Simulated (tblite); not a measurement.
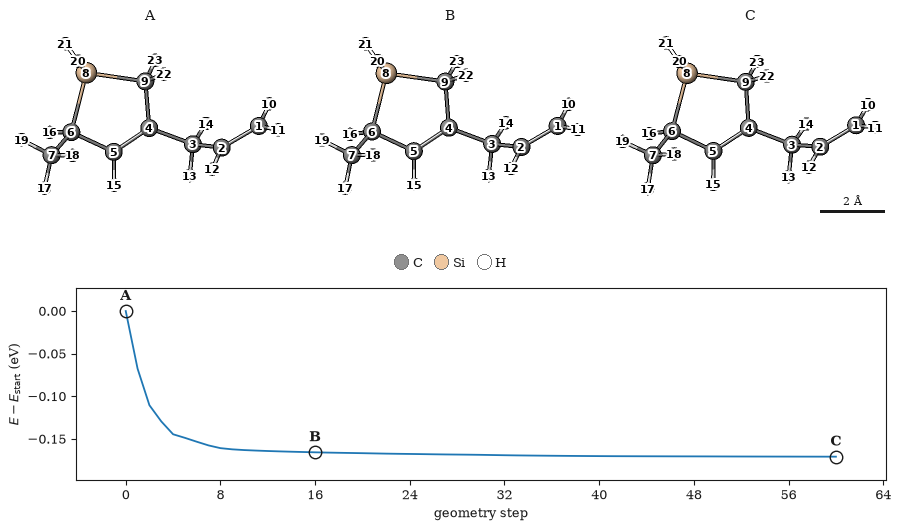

Frames of a relaxation of C8H14Si, marked on the history of the run. The picture is a ball-and-stick view, seen face on.

Theory: tblite, GFN2-xTB geometry optimisation, gas phase. 

Describe the path.

The energy falls by 0.171 eV in 60 geometry steps. The atom that moves furthest after the best rigid fit is H22 (0.13 Å). Largest moves by element: H 0.13 Å, C 0.09 Å, Si 0.03 Å. Some distances before and after: C6–Si8 1.956 → 1.915 Å, C1–C2 1.354 → 1.320 Å, Si8–H20 1.492 → 1.465 Å, C4–C9 1.524 → 1.506 Å. Bond angles that change, for instance: Si8–C6–H16 107.3° → 111.9°, Si8–C9–H22 109.6° → 113.6°, Si8–C9–H23 109.6° → 113.1°. From step 0 to 16: H22 moves most (0.08 Å), energy −0.166 eV. From step 16 to 60: H11 moves most (0.11 Å), energy −0.005 eV.

```
step  E − E(0), eV
   0        0.0000
   1       -0.0676
   2       -0.1105
   3       -0.1294
   4       -0.1445
   5       -0.1487
   6       -0.1533
   7       -0.1576
   8       -0.1608
   9       -0.1622
  10       -0.1631
  13       -0.1646
  15       -0.1654
  18       -0.1663
  21       -0.1670
  23       -0.1675
  26       -0.1680
  28       -0.1683
  31       -0.1689
  34       -0.1695
  36       -0.1697
  39       -0.1701
  42       -0.1703
  44       -0.1704
  47       -0.1705
  49       -0.1705
  52       -0.1706
  55       -0.1707
  57       -0.1707
  60       -0.1708
```

Timing: the GFN2-xTB geometry optimisation behind this (23 atoms in its input) needed 0.88 s on one thread of Arm Neoverse N1, with a peak memory of 0.18 GiB. The host was shared with other jobs.
